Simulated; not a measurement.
# Calculations on BNH₅O₂F

Part 1: Relaxation

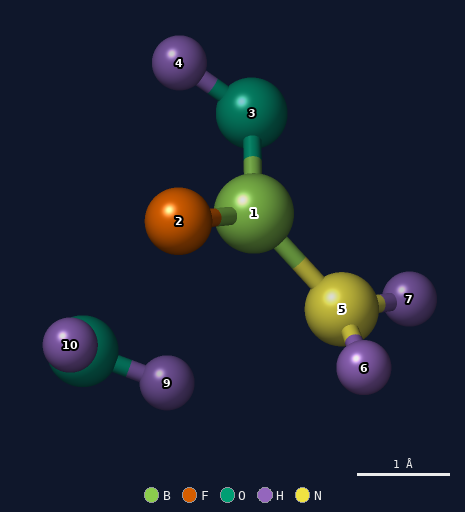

Starting structure of BNH₅O₂F. The picture is a ball-and-stick view, seen face on.

The run was meant to prepare an end point of a later path (reaction) calculation, from a guessed geometry; whether the relaxed structure still is that end point isn't judged here.

Method: RKS revPBE-D4/def2-SVP.

Input
```yaml
crystal:
  periodic: [false, false, false]
  atoms:
    - { symbol: B, position_ang: [-0.120931, -0.291333, -0.179416] }
    - { symbol: F, position_ang: [-0.062188, -0.670378, 1.11297] }
    - { symbol: O, position_ang: [1.00537, -0.239937, -0.960672] }
    - { symbol: H, position_ang: [1.813123, -0.298384, -0.42189] }
    - { symbol: "N", position_ang: [-1.405967, -0.017996, -0.746237] }
    - { symbol: H, position_ang: [-2.253824, -0.347085, -0.288627] }
    - { symbol: H, position_ang: [-1.502557, 0.111056, -1.752501] }
    - { symbol: O, position_ang: [-0.097473, 2.078365, 0.923] }
    - { symbol: H, position_ang: [-0.839823, 1.878602, 0.314046] }
    - { symbol: H, position_ang: [-0.24043, 1.38629, 1.616226] }
basis:
  gaussian: { orbitals: def2-SVP }
hamiltonian:
  xc: revpbe
  dispersion: d4
relax:
  f_tol: 0.03
  max_steps: 50
```

Command:
```bash
dft run input.yaml --threads 2 --pin off --max-ram 3072MiB --backend cpu --events-out ev --progress --plain --runs-dir out
```

Where does the relaxation end?

Answer. H10 moves most after the best rigid fit: 0.35 Å. Largest moves by element: H 0.35 Å, F 0.19 Å, O 0.13 Å, B 0.10 Å, N 0.04 Å. Near-neighbour distances that change, for instance: B1–F2 1.348 → 1.364 Å, O8–H10 0.990 → 0.976 Å. Over 8 accepted moves (9 points after the start) the energy falls by 4.66 kJ/mol. Largest force component: 0.88 eV/Å at the start, 0.019 eV/Å at the end. The line search rejected the trial step at point 2 of the run, counted from 0. The run took 15 s on 2 threads of Arm Neoverse V2 (shared host), peak memory 0.15 GiB.

Step by step:

```csv
step,"E − E(0), kJ/mol","largest force component, eV/Å",note
0,0.00,0.8814,
1,-3.51,0.3673,
2,-2.81,0.5860,rejected
3,-4.12,0.2499,
4,-4.39,0.2412,
5,-4.53,0.1866,
6,-4.56,0.1004,
7,-4.60,0.1021,
8,-4.66,0.0367,
9,-4.66,0.0194,
```

The structure at the end:

```xyz
10

B    -0.0900   -0.3749   -0.2173
F    -0.0059   -0.8471    1.0592
O     1.0233   -0.2744   -1.0105
H     1.8353   -0.4104   -0.4920
N    -1.3752   -0.0119   -0.7274
H    -2.2291   -0.3326   -0.2730
H    -1.4882    0.1957   -1.7187
O    -0.1784    2.1803    0.9361
H    -0.8216    1.7828    0.3092
H    -0.3750    1.6817    1.7513
```

The end point in the same view:

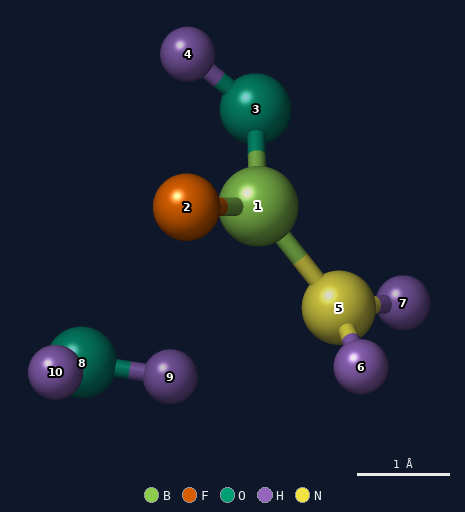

Part 2: Relaxation

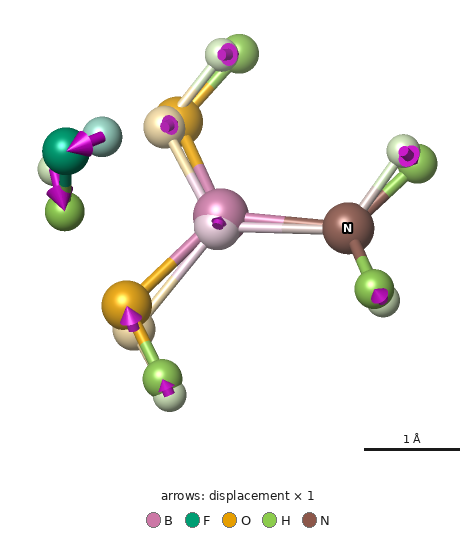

This is a relaxation of BNH$_{5}$O$_{2}$F. The starting structure is drawn faded, the final one solid; purple arrows show the displacements, at their true length. The two geometries are superimposed by the best rigid fit.

The picture is a ball-and-stick view, seen at a tilt.

The run was meant to prepare an end point of a later path (reaction) calculation, from a guessed geometry; whether the relaxed structure still is that end point isn't judged here.

These are results of an electronic-structure code, RKS revPBE-D4/def2-SVP, not measurements.

Input
```yaml
crystal:
  periodic: [false, false, false]
  atoms:
    - { symbol: B, position_ang: [-0.113776, 0.561865, -0.386034] }
    - { symbol: F, position_ang: [-0.300506, -0.050714, 2.063556] }
    - { symbol: O, position_ang: [1.12196, -0.071665, -0.366935] }
    - { symbol: H, position_ang: [1.066786, -0.995084, -0.661321] }
    - { symbol: "N", position_ang: [-1.289295, -0.00778, -0.965106] }
    - { symbol: H, position_ang: [-1.360767, -0.999813, -1.187598] }
    - { symbol: H, position_ang: [-2.202922, 0.439751, -0.91374] }
    - { symbol: O, position_ang: [-0.054646, 1.87976, 0.093031] }
    - { symbol: H, position_ang: [-0.935549, 2.285441, 0.141455] }
    - { symbol: H, position_ang: [0.364015, 0.547438, 1.79959] }
basis:
  gaussian: { orbitals: def2-SVP }
hamiltonian:
  xc: revpbe
  dispersion: d4
relax:
  f_tol: 0.03
  max_steps: 50
```

Launched with:
```bash
dft run input.yaml --threads 2 --pin off --max-ram 3072MiB --backend cpu --events-out ev --progress --plain --runs-dir out
```

### What happened in the run?

The atom that moves furthest after the best rigid fit is H10 (0.51 Å). By element the largest moves are H 0.51 Å, F 0.47 Å, O 0.29 Å, B 0.13 Å, N 0.03 Å. Among the contacts that change: F2–H10 0.932 → 0.953 Å, B1–O3 1.389 → 1.377 Å, B1–O8 1.404 → 1.411 Å. After 8 accepted moves (9 points after the start) the energy has fallen by 16.9 kJ/mol. The largest force component goes from 0.48 to 0.027 eV/Å. The line search rejected the trial step at point 5 of the run, counted from 0. The run took 18 s on 2 threads of Arm Neoverse V2, on a shared host, peak memory 0.14 GiB.

Limits of the set-up: the start holds two separate molecules, 2.2 Å apart at their closest, whose relative position is a soft coordinate.

Part 3: Path

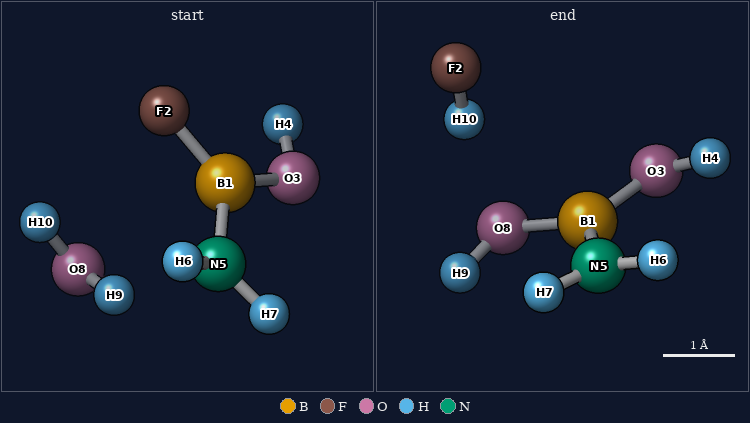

The two relaxed end points of a path for BNH$_{5}$O$_{2}$F. A ball-and-stick model, seen from a free direction.

All numbers below come from RKS revPBE-D4/def2-SVP.

Set-up: 5 movable images; climbing image; force threshold 0.05 eV/Å; iteration limit 60.

Start:
```xyz
10

B    -0.0906   -0.3751   -0.2176
F    -0.0063   -0.8476    1.0588
O     1.0224   -0.2752   -1.0112
H     1.8345   -0.4120   -0.4931
N    -1.3757   -0.0110   -0.7270
H    -2.2297   -0.3312   -0.2724
H    -1.4890    0.1969   -1.7183
O    -0.1767    2.1800    0.9364
H    -0.8204    1.7831    0.3097
H    -0.3733    1.6814    1.7516
```

End:
```xyz
10

B    -0.0571    0.5074   -0.4284
F    -0.2614    0.0354    2.4333
O     1.2023   -0.0211   -0.6036
H     1.1881   -0.8886   -1.0385
N    -1.2494   -0.0089   -1.0156
H    -1.2679   -0.8566   -1.5798
H    -2.1827    0.2934   -0.7413
O    -0.0760    1.6623    0.3814
H    -0.9412    2.1051    0.3599
H    -0.0594    0.7607    1.8493
```

> What barrier does the band find between them, and by what path?

The energy climbs by 114.6 kJ/mol to image 3 and then falls by 79.2 kJ/mol, so the end point sits at +35.3 kJ/mol. Breaking: B1–F2 (1.36 → 1.78 at the top → 2.91 Å), O8–H10 (0.98 → 1.19 at the top → 1.72 Å). Forming: B1–O8 (2.80 → 1.56 at the top → 1.41 Å), F2–H10 (2.65 → 1.21 at the top → 0.95 Å). The band is converged. At the top, the vibrational analysis gives one imaginary mode (758i cm⁻¹), as a transition state must have.

Energies of the converged images:

```json
{"image": "0", "path (Å)": "0.00", "E (kJ/mol)": "0.0"}
{"image": "1", "path (Å)": "0.77", "E (kJ/mol)": "25.3"}
{"image": "2", "path (Å)": "1.55", "E (kJ/mol)": "51.3"}
{"image": "3", "path (Å)": "2.32", "E (kJ/mol)": "114.6"}
{"image": "4", "path (Å)": "4.72", "E (kJ/mol)": "38.7"}
{"image": "5", "path (Å)": "7.11", "E (kJ/mol)": "35.4"}
{"image": "6", "path (Å)": "9.50", "E (kJ/mol)": "35.3"}
```

The geometry at the top of the path:

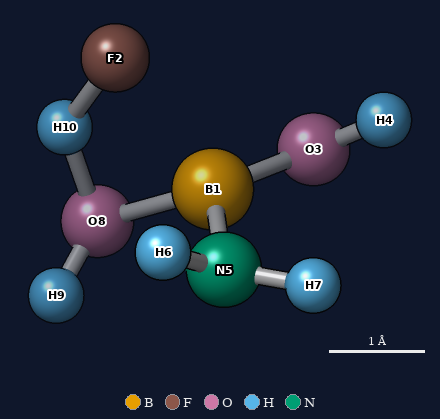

The run took 4.4 min on 2 threads of Arm Neoverse V2, with other jobs on the host, peak memory 0.12 GiB.
